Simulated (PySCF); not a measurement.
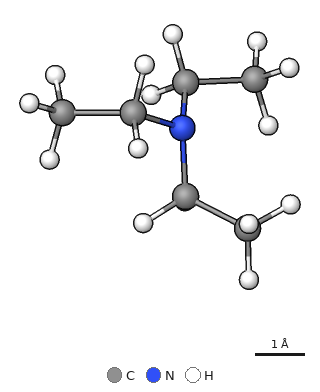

C₆H₁₅N, before the relaxation. A ball-and-stick model, seen at a tilt.

The start comes from GFN2-xTB.

Method: PySCF, PBE0-D3(BJ)/def2-SVP geometry optimisation, gas phase.

```xyz
22

C    -1.9712   -1.5966    0.0919
C    -0.8718   -0.9698    0.9608
N    -0.0249    0.0006    0.3024
C    -0.7169    1.1736   -0.1903
C     0.2029    2.3917   -0.2100
C     0.9463   -0.5658   -0.6199
C     2.3628   -0.4528   -0.0562
H    -2.6767   -0.8389   -0.2402
H    -1.5450   -2.0781   -0.7857
H    -2.5128   -2.3438    0.6662
H    -0.2226   -1.7596    1.3482
H    -1.3374   -0.4747    1.8192
H    -1.1333    1.0210   -1.2022
H    -1.5494    1.3774    0.4876
H    -0.3616    3.2781   -0.4900
H     0.6323    2.5442    0.7764
H     1.0116    2.2592   -0.9236
H     0.8982   -0.0483   -1.5840
H     0.7271   -1.6226   -0.8090
H     3.0795   -0.9021   -0.7403
H     2.4247   -0.9628    0.9015
H     2.6276    0.5894    0.0957
```

Question: Predict the outcome.

Answer: After 16 geometry steps the energy has fallen by 0.101 eV. The largest force component goes from 0.79 to 0.011 eV/Å. The forces were under the threshold at step 3 (counted from 0), but the run went on from there. The largest move after the best rigid fit is that of H21, 1.41 Å. By element the largest moves are H 1.41 Å, C 0.71 Å, N 0.25 Å. Near-neighbour distances that change, for instance: C6–H19 1.096 → 1.115 Å, C1–H10 1.087 → 1.101 Å, C4–H13 1.105 → 1.114 Å, C1–C2 1.535 → 1.528 Å. Bond angles that change, for instance: N3–C6–C7 110.9° → 113.8°, N3–C6–H18 110.2° → 107.4°, C6–C7–H21 110.1° → 112.5°. Among other motions, groups turn about N3–C6 by about 50°.

Final geometry:

```xyz
22

C    -1.5956   -1.6913    0.2165
C    -0.6837   -0.7771    1.0330
N     0.0469    0.2365    0.2979
C    -0.7857    1.2929   -0.2415
C    -0.0690    2.6301   -0.3415
C     1.0167   -0.2662   -0.6521
C     2.1100   -1.1115   -0.0232
H    -2.3633   -1.1190   -0.3276
H    -1.0314   -2.2799   -0.5237
H    -2.1164   -2.4036    0.8748
H     0.0393   -1.3915    1.5942
H    -1.2818   -0.2573    1.8004
H    -1.2119    1.0274   -1.2360
H    -1.6508    1.4102    0.4316
H    -0.7532    3.4103   -0.7093
H     0.3134    2.9328    0.6447
H     0.7846    2.5929   -1.0353
H     1.4884    0.6047   -1.1331
H     0.5365   -0.8360   -1.4817
H     2.8867   -1.3464   -0.7664
H     1.7308   -2.0693    0.3643
H     2.5792   -0.5694    0.8121
```

The end point in the same view:

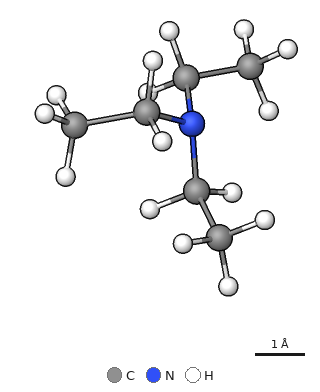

Cost: the PBE0-D3(BJ)/def2-SVP geometry optimisation behind this (22 atoms in its input) needed 3.5 min of wall time on one thread (processor not recorded).
